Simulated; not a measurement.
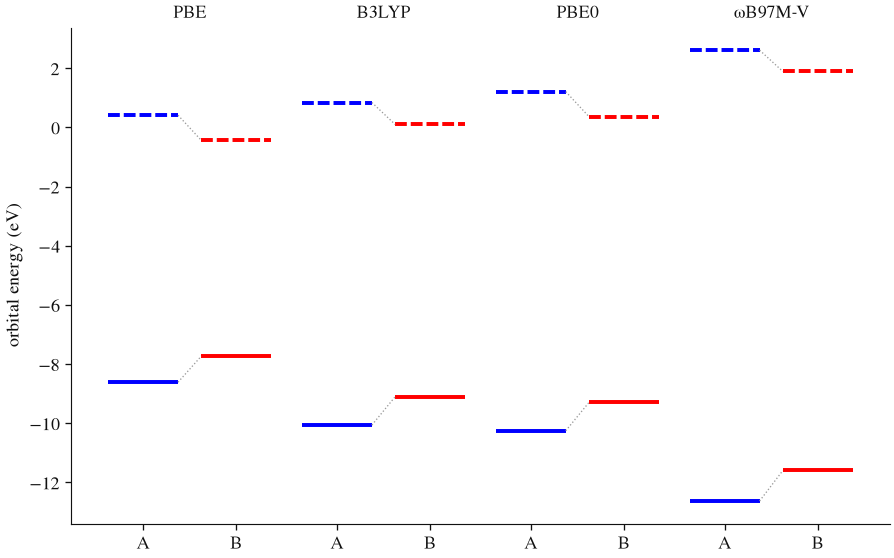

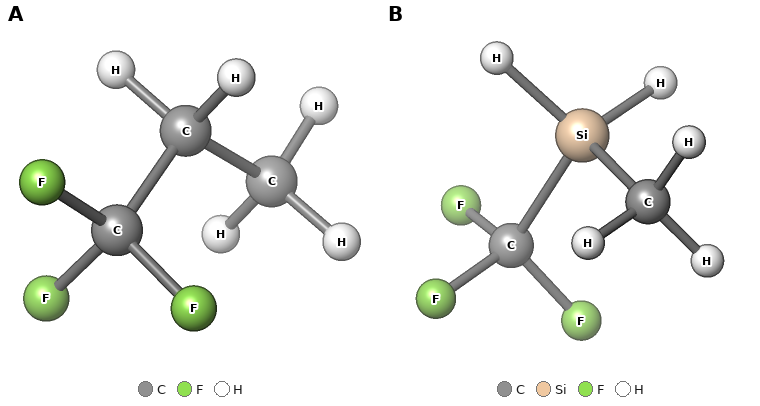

One change: A, C₃H₅F₃ (SMILES CCC(F)(F)F), becomes B, C₂H₅F₃Si (SMILES C[SiH2]C(F)(F)F). C₂H₅ on C is replaced by CH₅Si (bound through Si). HOMO (solid) and LUMO (dashed) computed in def2-TZVPP at PBE0-D4/def2-TZVP geometries, both minima by their frequencies, gas phase. Empty levels above zero depend strongly on the basis.

What does the change do to HOMO and LUMO?

PBE: the HOMO rises by 0.88 eV, the LUMO falls by 0.85 eV, and the separation goes from 9.03 to 7.29 eV. B3LYP: the HOMO rises by 0.96 eV, the LUMO falls by 0.74 eV, and the separation goes from 10.90 to 9.20 eV. PBE0: the HOMO rises by 0.96 eV, the LUMO falls by 0.85 eV, and the separation goes from 11.46 to 9.66 eV. ωB97M-V: the HOMO rises by 1.03 eV, the LUMO falls by 0.72 eV, and the separation goes from 15.24 to 13.49 eV.

Do the functionals agree on the effect?

They agree on the direction for both levels; the HOMO shift lies between 0.88 and 1.03 eV and the LUMO shift between −0.85 and −0.72 eV, while the separations themselves differ by up to 6.2 eV between functionals.
